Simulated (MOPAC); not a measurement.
# Run report: CH$_{5}$AlOSi, saddle-point search

CH$_{5}$AlOSi, computed with AM1, closed shell (MOPAC 23.2.5).

The run did not end well. The geometry was optimised with AM1.

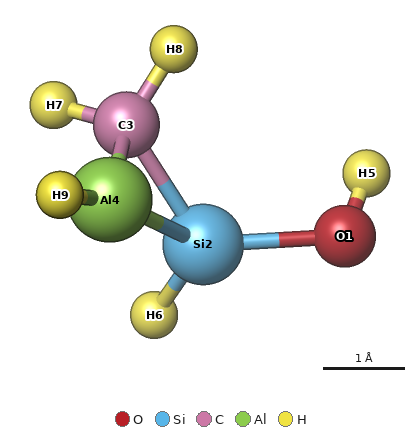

The starting structure (ball-and-stick view, seen at a tilt; atoms are numbered from 1 in the order of the input). Sticks mark near contacts.

Input file (run.mop)
```
AM1 CYCLES=150 GNORM=0.1 TS THREADS=1 AUX(PRECISION=6)
job CH5AlOSi

O      0.000000 1     0.000000 1     0.000000 1
Si     1.768210 1     0.000000 1     0.000000 1
C      2.673660 1     1.612400 1     0.000000 1
Al     3.046620 1     1.153680 1    -1.653820 1
H     -0.351300 1     0.603560 1     0.646340 1
H      2.353820 1    -1.102060 1     0.741950 1
H      3.517170 1     1.706390 1     0.719110 1
H      2.037650 1     2.514670 1     0.145740 1
H      3.756670 1     1.600750 1    -2.797580 1
```

Hardware: 1 thread of Arm Neoverse V1, 24 GiB of memory available, shared host.

Run as:
```bash
mopac run.mop
```

The program's output
```
MOPAC v23.2.5
AM1 CALCULATION RESULTS

 *  AM1        - The AM1 Hamiltonian to be used
 *  TS         - USE EF ROUTINE FOR TS SEARCH
 *  THREADS=1  - MULTI-THREADING NOT USED
 *  CYCLES=    - DO A MAXIMUM OF 150 STEPS
 *  GNORM      - EXIT WHEN GRADIENT NORM DROPS BELOW 0.100
 *  AUX        - OUTPUT AUXILIARY INFORMATION
AM1 CYCLES=150 GNORM=0.1 TS THREADS=1 AUX(PRECISION=6)
 job CH5AlOSi

   ATOM   CHEMICAL          X               Y               Z
  NUMBER   SYMBOL      (ANGSTROMS)     (ANGSTROMS)     (ANGSTROMS)

     1       O          0.00000000  *   0.00000000  *   0.00000000  *
     2      Si          1.76821000  *   0.00000000  *   0.00000000  *
     3       C          2.67366000  *   1.61240000  *   0.00000000  *
     4      Al          3.04662000  *   1.15368000  *  -1.65382000  *
     5       H         -0.35130000  *   0.60356000  *   0.64634000  *
     6       H          2.35382000  *  -1.10206000  *   0.74195000  *
     7       H          3.51717000  *   1.70639000  *   0.71911000  *
     8       H          2.03765000  *   2.51467000  *   0.14574000  *
     9       H          3.75667000  *   1.60075000  *  -2.79758000  *

          CARTESIAN COORDINATES

    NO.       ATOM           X           Y           Z

     1         O          0.0000      0.0000      0.0000
     2        Si          1.7682      0.0000      0.0000
     3         C          2.6737      1.6124      0.0000
     4        Al          3.0466      1.1537     -1.6538
     5         H         -0.3513      0.6036      0.6463
     6         H          2.3538     -1.1021      0.7420
     7         H          3.5172      1.7064      0.7191
     8         H          2.0377      2.5147      0.1457
     9         H          3.7567      1.6008     -2.7976

           Empirical Formula: C H5 O Si Al  =     9 atoms

      MOLECULAR POINT GROUP   :   C1

      RHF CALCULATION, NO. OF DOUBLY OCCUPIED LEVELS = 11

          Transition state refinement using EF

          HESSIAN CALCULATED NUMERICALLY

 CYCLE:     1 TIME:   0.023 TIME LEFT:  2.00D  GRAD.:     0.497 HEAT: -30.92617
 CYCLE:     2 TIME:   0.008 TIME LEFT:  2.00D  GRAD.:     2.628 HEAT: -30.92421
 CYCLE:     3 TIME:   0.000 TIME LEFT:  2.00D  GRAD.:     2.399 HEAT: -30.92681
 CYCLE:     4 TIME:   0.000 TIME LEFT:  2.00D  GRAD.:     2.287 HEAT: -30.92456
 CYCLE:     5 TIME:   0.000 TIME LEFT:  2.00D  GRAD.:     1.855 HEAT: -30.92480
 CYCLE:     6 TIME:   0.008 TIME LEFT:  2.00D  GRAD.:     3.354 HEAT: -30.92589
 CYCLE:     7 TIME:   0.000 TIME LEFT:  2.00D  GRAD.:     4.827 HEAT: -30.91972
 CYCLE:     8 TIME:   0.008 TIME LEFT:  2.00D  GRAD.:     1.206 HEAT: -30.92948
 CYCLE:     9 TIME:   0.008 TIME LEFT:  2.00D  GRAD.:     3.366 HEAT: -30.92490
 CYCLE:    10 TIME:   0.000 TIME LEFT:  2.00D  GRAD.:     3.590 HEAT: -30.92523
 CYCLE:    11 TIME:   0.000 TIME LEFT:  2.00D  GRAD.:     2.687 HEAT: -30.92663
 CYCLE:    12 TIME:   0.008 TIME LEFT:  2.00D  GRAD.:     1.530 HEAT: -30.92695
 CYCLE:    13 TIME:   0.000 TIME LEFT:  2.00D  GRAD.:     3.762 HEAT: -30.92440
 CYCLE:    14 TIME:   0.000 TIME LEFT:  2.00D  GRAD.:     3.112 HEAT: -30.92582
 CYCLE:    15 TIME:   0.008 TIME LEFT:  2.00D  GRAD.:     2.409 HEAT: -30.92731
 CYCLE:    16 TIME:   0.000 TIME LEFT:  2.00D  GRAD.:     0.474 HEAT: -30.92907
 CYCLE:    17 TIME:   0.000 TIME LEFT:  2.00D  GRAD.:     0.819 HEAT: -30.92861
 CYCLE:    18 TIME:   0.000 TIME LEFT:  2.00D  GRAD.:     2.803 HEAT: -30.92595
 CYCLE:    19 TIME:   0.008 TIME LEFT:  2.00D  GRAD.:    10.046 HEAT: -30.89911
 CYCLE:    20 TIME:   0.000 TIME LEFT:  2.00D  GRAD.:    27.086 HEAT: -30.73213
 CYCLE:    21 TIME:   0.000 TIME LEFT:  2.00D  GRAD.:    61.117 HEAT: -29.88461
 CYCLE:    22 TIME:   0.000 TIME LEFT:  2.00D  GRAD.:     9.614 HEAT: -30.82508
 CYCLE:    23 TIME:   0.000 TIME LEFT:  2.00D  GRAD.:     5.853 HEAT: -30.87444
 CYCLE:    24 TIME:   0.008 TIME LEFT:  2.00D  GRAD.:     5.793 HEAT: -30.89650
 CYCLE:    25 TIME:   0.000 TIME LEFT:  2.00D  GRAD.:     6.524 HEAT: -30.90642
 CYCLE:    26 TIME:   0.008 TIME LEFT:  2.00D  GRAD.:     7.491 HEAT: -30.91061
 CYCLE:    27 TIME:   0.000 TIME LEFT:  2.00D  GRAD.:     7.921 HEAT: -30.90880
 CYCLE:    28 TIME:   0.000 TIME LEFT:  2.00D  GRAD.:     7.947 HEAT: -30.90974
 CYCLE:    29 TIME:   0.000 TIME LEFT:  2.00D  GRAD.:     4.901 HEAT: -30.91388
 NUMERICAL PROBLEMS IN BRACKETING LAMBDA  -1513442.0425102103       -1513442042.5102103       -1513442.0425117237        860506902.04251027        1512868.1067754340
  GOING FOR FIXED STEP SIZE....
 NUMERICAL PROBLEMS IN BRACKETING LAMBDA  -1513442.0425102103       -1513442042.5102103       -1513442.0425117237        860506902.04251027        1512868.1067754340
  GOING FOR FIXED STEP SIZE....
 NUMERICAL PROBLEMS IN BRACKETING LAMBDA  -1513442.0425102103       -1513442042.5102103       -1513442.0425117237        860506902.04251027        1512868.1067754340
  GOING FOR FIXED STEP SIZE....
 NUMERICAL PROBLEMS IN BRACKETING LAMBDA  -1513442.0425102103       -1513442042.5102103       -1513442.0425117237        860506902.04251027        1512868.1067754340
  GOING FOR FIXED STEP SIZE....
 NUMERICAL PROBLEMS IN BRACKETING LAMBDA  -1513442.0425102103       -1513442042.5102103       -1513442.0425117237        860506902.04251027        1512868.1067754340
  GOING FOR FIXED STEP SIZE....
 CYCLE:    30 TIME:   0.008 TIME LEFT:  2.00D  GRAD.:     5.201 HEAT: -30.91393
 NUMERICAL PROBLEMS IN BRACKETING LAMBDA  -4859222189.0363445       -4859222189036.3447       -4859222189.0412035        3523309852845.0361        4859222189.0193110
  GOING FOR FIXED STEP SIZE....

     TRUST RADIUS NOW LESS THAN  0.00010 OPTIMIZATION TERMINATING
      THE GEOMETRY MAY NOT BE COMPLETELY OPTIMIZED
      (TO CONTINUE, ADD 'LET DDMIN=0.0' TO THE KEYWORD LINE)

 -------------------------------------------------------------------------------
 AM1 CYCLES=150 GNORM=0.1 TS THREADS=1 AUX(PRECISION=6)
 job CH5AlOSi

     GEOMETRY OPTIMISED USING EIGENVECTOR FOLLOWING (TS).
     SCF FIELD WAS ACHIEVED

                              AM1 CALCULATION

          FINAL HEAT OF FORMATION =        -30.92907 KCAL/MOL =    -129.40722 KJ/MOL

          COSMO AREA              =        128.57 SQUARE ANGSTROMS
          COSMO VOLUME            =        123.13 CUBIC ANGSTROMS

          GRADIENT NORM           =          0.47357          =       0.15786 PER ATOM
          IONIZATION POTENTIAL    =          8.137714 EV
          HOMO LUMO ENERGIES (EV) =         -8.138 -1.371
          NO. OF FILLED LEVELS    =         11
          MOLECULAR WEIGHT        =         88.1169         POINT GROUP:  C1

          MOLECULAR DIMENSIONS (Angstroms)

            Atom       Atom       Distance
            H     9    H     5     5.40310
            H     8    H     6     3.60400
            O     1    H     7     2.96442

          SCF CALCULATIONS        =         82

          WALL-CLOCK TIME         =      0.117 SECONDS
          COMPUTATION TIME        =      0.114 SECONDS

   ATOM   CHEMICAL          X               Y               Z
  NUMBER   SYMBOL      (ANGSTROMS)     (ANGSTROMS)     (ANGSTROMS)

     1       O          0.00158145  *  -0.01189926  *   0.01604615  *
     2      Si          1.76956669  *  -0.00171151  *   0.00005235  *
     3       C          2.67189944  *   1.61006146  *   0.00123893  *
     4      Al          3.04498689  *   1.15382937  *  -1.65522155  *
     5       H         -0.34958837  *   0.66339662  *   0.58678155  *
     6       H          2.35537645  *  -1.11063771  *   0.73218046  *
     7       H          3.51585160  *   1.70613511  *   0.71957883  *
     8       H          2.03618092  *   2.51227994  *   0.14836476  *
     9       H          3.75725419  *   1.61587994  *  -2.79257861  *

                             CARTESIAN COORDINATES

   1    O        0.001581451    -0.011899256     0.016046148
   2   Si        1.769566687    -0.001711514     0.000052351
   3    C        2.671899437     1.610061456     0.001238930
   4   Al        3.044986892     1.153829374    -1.655221549
   5    H       -0.349588369     0.663396620     0.586781549
   6    H        2.355376452    -1.110637713     0.732180463
   7    H        3.515851598     1.706135113     0.719578825
   8    H        2.036180918     2.512279939     0.148364764
   9    H        3.757254194     1.615879938    -2.792578607

           Empirical Formula: C H5 O Si Al  =     9 atoms

      MOLECULAR POINT GROUP   :   C1

                  EIGENVALUES
 -35.54255 -28.85746 -17.68135 -15.01291 -14.63173 -14.40211 -13.29589 -12.80722
 -11.76632 -10.70317  -8.13771  -1.37081  -0.87676   1.18896   1.61504   1.70888
   1.94772   2.77884   4.19117   4.91648   5.80668

              NET ATOMIC CHARGES AND DIPOLE CONTRIBUTIONS

  ATOM NO.   TYPE          CHARGE      No. of ELECS.   s-Pop       p-Pop
    1          O          -0.544948        6.5449     1.86070     4.68424
    2         Si           0.817837        3.1822     0.81519     2.36698
    3          C          -0.637515        4.6375     1.27171     3.36581
    4         Al           0.081467        2.9185     1.12458     1.79395
    5          H           0.210450        0.7895     0.78955
    6          H          -0.175187        1.1752     1.17519
    7          H           0.125208        0.8748     0.87479
    8          H           0.121986        0.8780     0.87801
    9          H           0.000701        0.9993     0.99930
 DIPOLE           X         Y         Z       TOTAL
 POINT-CHG.     0.942    -0.346    -0.206     1.024
 HYBRID         0.024     1.858     1.301     2.268
 SUM            0.966     1.512     1.095     2.102

          ATOMIC ORBITAL ELECTRON POPULATIONS

     Atom    s        px        py        pz
    1  O   1.86070   1.40204   1.59174   1.69047
    2 Si   0.81519   0.61209   0.81023   0.94465
    3  C   1.27171   1.09406   1.11637   1.15538
    4 Al   1.12458   0.34006   0.73508   0.71881
    5  H   0.78955
    6  H   1.17519
    7  H   0.87479
    8  H   0.87801
    9  H   0.99930

 *                    *
 * JOB ENDED NORMALLY *
 *                    *

 TOTAL JOB TIME:             0.12 SECONDS

 == MOPAC DONE ==
```

Trajectory as extended XYZ (Å, eV, eV/Å), 12 of the 30 frames kept, from step=0 to step=29
```
9
Properties=species:S:1:pos:R:3:forces:R:3 step=0 energy=-1.34109
O     0.0000    0.0000    0.0000   -0.0085  -0.0037  -0.0037
Si    1.7682    0.0000    0.0000    0.0044   0.0058  -0.0045
C     2.6737    1.6124    0.0000   -0.0028   0.0002   0.0101
Al    3.0466    1.1537   -1.6538    0.0017   0.0003  -0.0100
H    -0.3513    0.6036    0.6463    0.0049  -0.0001   0.0029
H     2.3538   -1.1021    0.7419   -0.0001  -0.0026   0.0037
H     3.5172    1.7064    0.7191   -0.0020   0.0018   0.0016
H     2.0377    2.5147    0.1457    0.0031   0.0007   0.0006
H     3.7567    1.6007   -2.7966   -0.0008  -0.0023  -0.0006
9
Properties=species:S:1:pos:R:3:forces:R:3 step=3 energy=-1.34102
O     0.0010   -0.0072    0.0077   -0.0239   0.0458   0.0477
Si    1.7691   -0.0008    0.0002   -0.0007   0.0001  -0.0017
C     2.6727    1.6112    0.0010   -0.0002   0.0004   0.0003
Al    3.0452    1.1538   -1.6545    0.0010   0.0011  -0.0007
H    -0.3495    0.6389    0.6145    0.0244  -0.0470  -0.0456
H     2.3550   -1.1061    0.7374   -0.0009   0.0005  -0.0004
H     3.5168    1.7054    0.7195    0.0002  -0.0003   0.0002
H     2.0374    2.5137    0.1476    0.0002  -0.0001   0.0000
H     3.7560    1.6084   -2.7951   -0.0001  -0.0005   0.0002
9
Properties=species:S:1:pos:R:3:forces:R:3 step=5 energy=-1.34107
O    -0.0007    0.0030   -0.0048   -0.0340   0.0667   0.0712
Si    1.7681    0.0002   -0.0006   -0.0009  -0.0007  -0.0011
C     2.6741    1.6131    0.0003   -0.0006   0.0004   0.0002
Al    3.0472    1.1542   -1.6535    0.0010  -0.0004  -0.0010
H    -0.3500    0.5877    0.6631    0.0352  -0.0664  -0.0695
H     2.3523   -1.0992    0.7472   -0.0005   0.0006   0.0000
H     3.5167    1.7065    0.7204   -0.0001   0.0001  -0.0001
H     2.0388    2.5158    0.1458    0.0000   0.0001  -0.0003
H     3.7547    1.5946   -2.8012   -0.0001  -0.0005   0.0005
9
Properties=species:S:1:pos:R:3:forces:R:3 step=8 energy=-1.34103
O     0.0012   -0.0120    0.0154   -0.0207   0.0655   0.0646
Si    1.7697   -0.0021    0.0005   -0.0072   0.0092  -0.0027
C     2.6720    1.6101    0.0010    0.0010   0.0013   0.0052
Al    3.0451    1.1540   -1.6555   -0.0044   0.0001   0.0068
H    -0.3507    0.6643    0.5886    0.0451  -0.0714  -0.0660
H     2.3557   -1.1113    0.7328   -0.0063   0.0117  -0.0079
H     3.5155    1.7069    0.7198    0.0058  -0.0099  -0.0033
H     2.0367    2.5125    0.1490   -0.0071  -0.0021  -0.0080
H     3.7576    1.6161   -2.7934   -0.0063  -0.0045   0.0112
9
Properties=species:S:1:pos:R:3:forces:R:3 step=11 energy=-1.34112
O     0.0009   -0.0118    0.0157    0.0063   0.0210   0.0263
Si    1.7696   -0.0022    0.0002   -0.0103   0.0119  -0.0020
C     2.6719    1.6102    0.0010    0.0031   0.0002   0.0060
Al    3.0454    1.1541   -1.6555   -0.0060  -0.0005   0.0075
H    -0.3506    0.6628    0.5889    0.0230  -0.0272  -0.0287
H     2.3556   -1.1111    0.7331   -0.0063   0.0116  -0.0082
H     3.5154    1.7069    0.7199    0.0050  -0.0107  -0.0042
H     2.0368    2.5126    0.1490   -0.0083  -0.0017  -0.0084
H     3.7578    1.6158   -2.7937   -0.0064  -0.0046   0.0117
9
Properties=species:S:1:pos:R:3:forces:R:3 step=13 energy=-1.34107
O     0.0015   -0.0119    0.0154   -0.0180   0.0602   0.0610
Si    1.7699   -0.0021    0.0006   -0.0098   0.0080  -0.0033
C     2.6719    1.6100    0.0012    0.0022   0.0007   0.0047
Al    3.0448    1.1538   -1.6555   -0.0033   0.0009   0.0059
H    -0.3503    0.6653    0.5873    0.0411  -0.0661  -0.0614
H     2.3559   -1.1115    0.7325   -0.0055   0.0098  -0.0063
H     3.5157    1.7068    0.7196    0.0044  -0.0084  -0.0033
H     2.0364    2.5123    0.1488   -0.0061  -0.0012  -0.0064
H     3.7572    1.6166   -2.7929   -0.0052  -0.0039   0.0091
9
Properties=species:S:1:pos:R:3:forces:R:3 step=16 energy=-1.34119
O     0.0014   -0.0120    0.0159   -0.0021   0.0089   0.0155
Si    1.7694   -0.0017    0.0000    0.0010   0.0059   0.0002
C     2.6720    1.6101    0.0012   -0.0009   0.0016   0.0028
Al    3.0452    1.1540   -1.6553   -0.0040   0.0000   0.0032
H    -0.3500    0.6630    0.5879    0.0122  -0.0129  -0.0168
H     2.3553   -1.1106    0.7325   -0.0035   0.0072  -0.0058
H     3.5158    1.7062    0.7197    0.0041  -0.0066  -0.0011
H     2.0365    2.5124    0.1485   -0.0034  -0.0014  -0.0050
H     3.7575    1.6156   -2.7930   -0.0033  -0.0025   0.0071
9
Properties=species:S:1:pos:R:3:forces:R:3 step=18 energy=-1.33991
O     0.0007   -0.0134    0.0149   -0.1207   0.2077   0.1815
Si    1.7681   -0.0014   -0.0005    0.0361   0.0063   0.0027
C     2.6731    1.6105    0.0006   -0.0207   0.0113   0.0028
Al    3.0466    1.1549   -1.6558   -0.0086  -0.0049   0.0101
H    -0.3536    0.6602    0.5974    0.1227  -0.2102  -0.1867
H     2.3545   -1.1099    0.7349   -0.0105   0.0245  -0.0188
H     3.5150    1.7070    0.7206    0.0201  -0.0166   0.0027
H     2.0388    2.5138    0.1497   -0.0062  -0.0112  -0.0169
H     3.7593    1.6133   -2.7960   -0.0122  -0.0070   0.0226
9
Properties=species:S:1:pos:R:3:forces:R:3 step=21 energy=-1.33670
O    -0.0116   -0.0143    0.0174    0.1714   0.1195   0.0774
Si    1.7663   -0.0017   -0.0069   -0.1878   0.0663   0.0175
C     2.6744    1.6136   -0.0029    0.0706  -0.0180   0.0595
Al    3.0566    1.1601   -1.6570   -0.0370  -0.0210   0.0319
H    -0.3638    0.6254    0.6339    0.1209  -0.1233  -0.1204
H     2.3488   -1.1027    0.7458   -0.0114   0.0424  -0.0388
H     3.5120    1.7093    0.7262   -0.0075  -0.0635  -0.0592
H     2.0499    2.5201    0.1535   -0.0767   0.0183  -0.0481
H     3.7695    1.5992   -2.8101   -0.0425  -0.0207   0.0800
9
Properties=species:S:1:pos:R:3:forces:R:3 step=24 energy=-1.34023
O    -0.0033   -0.0116    0.0104   -0.0910   0.1334   0.1072
Si    1.7641    0.0028   -0.0050    0.0431   0.0042   0.0150
C     2.6754    1.6132   -0.0006   -0.0239   0.0106  -0.0007
Al    3.0512    1.1569   -1.6551   -0.0124  -0.0142   0.0087
H    -0.3571    0.6153    0.6393    0.0826  -0.1224  -0.1236
H     2.3500   -1.0986    0.7407    0.0012   0.0132  -0.0170
H     3.5151    1.7025    0.7230    0.0193  -0.0112   0.0014
H     2.0456    2.5197    0.1480   -0.0061  -0.0115  -0.0159
H     3.7655    1.5960   -2.8017   -0.0128  -0.0020   0.0250
9
Properties=species:S:1:pos:R:3:forces:R:3 step=26 energy=-1.34033
O     0.0016    0.0008   -0.0049   -0.1197   0.1443   0.1538
Si    1.7689   -0.0016    0.0016    0.0570  -0.0005   0.0040
C     2.6752    1.6118    0.0011   -0.0292   0.0144  -0.0047
Al    3.0460    1.1545   -1.6538   -0.0061  -0.0035   0.0035
H    -0.3520    0.6062    0.6463    0.0898  -0.1469  -0.1527
H     2.3505   -1.1025    0.7516   -0.0085   0.0203  -0.0159
H     3.5179    1.7087    0.7198    0.0171  -0.0121   0.0091
H     2.0384    2.5137    0.1497    0.0036  -0.0106  -0.0123
H     3.7467    1.6005   -2.8050   -0.0039  -0.0054   0.0151
9
Properties=species:S:1:pos:R:3:forces:R:3 step=29 energy=-1.34055
O    -0.0030   -0.0118    0.0090   -0.0871   0.1077   0.0882
Si    1.7637    0.0047   -0.0042    0.0460  -0.0076   0.0040
C     2.6751    1.6139   -0.0003   -0.0200   0.0032  -0.0102
Al    3.0493    1.1560   -1.6549   -0.0042  -0.0134   0.0119
H    -0.3556    0.6115    0.6406    0.0518  -0.0930  -0.0947
H     2.3539   -1.0970    0.7362    0.0019   0.0022  -0.0054
H     3.5164    1.6980    0.7221    0.0152   0.0076   0.0058
H     2.0476    2.5221    0.1462    0.0005  -0.0125  -0.0021
H     3.7681    1.5937   -2.7970   -0.0041   0.0058   0.0026
```

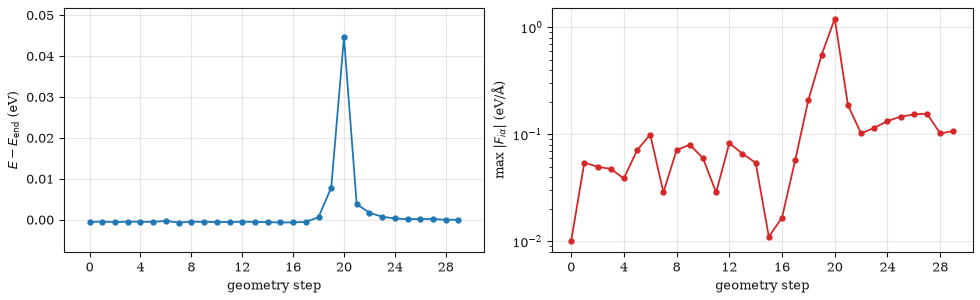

Progress of the saddle-point search, step by step (steps are counted from 0).

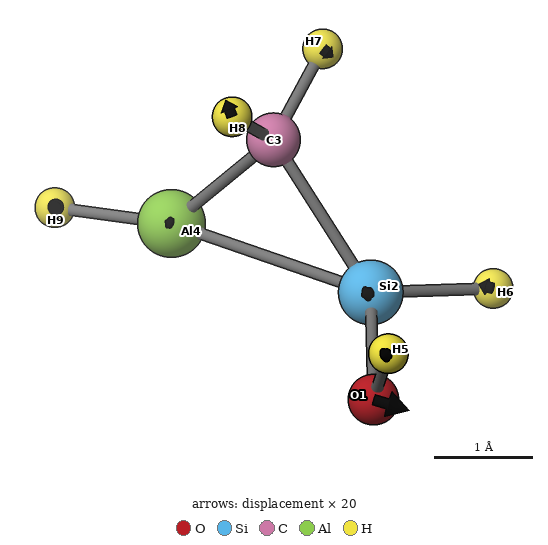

The starting structure with the displacements as black arrows, magnified 20 times (ball-and-stick view, seen at a tilt). The two geometries are laid on each other by the best rigid fit. The relaxation stopped without meeting its thresholds, so the last structure isn't shown to be converged. After 29 geometry steps the energy has risen by 0.001 eV. Largest force component: 0.01 eV/Å at the start, 0.11 eV/Å at the end. The atom that moves furthest after the best rigid fit is O1 (0.020 Å). By element the largest moves are O 0.020 Å, H 0.009 Å, Si 0.007 Å, Al 0.004 Å, C 0.002 Å. (Atoms are counted from 1 in the order of the input.)

What the run reported

```tsv
quantity	value
outcome	not converged
heat of formation	−30.93 kcal/mol
basis functions	21
largest force	0.013 eV/Å
HOMO	−8.14 eV
LUMO	−1.37 eV
dipole moment	2.10 D
peak memory	0.11 GiB
```

What went wrong

The run did not converge. Its last values are not results. Notes on the run: TRUST RADIUS NOW LESS THAN  0.00010 OPTIMIZATION TERMINATING.
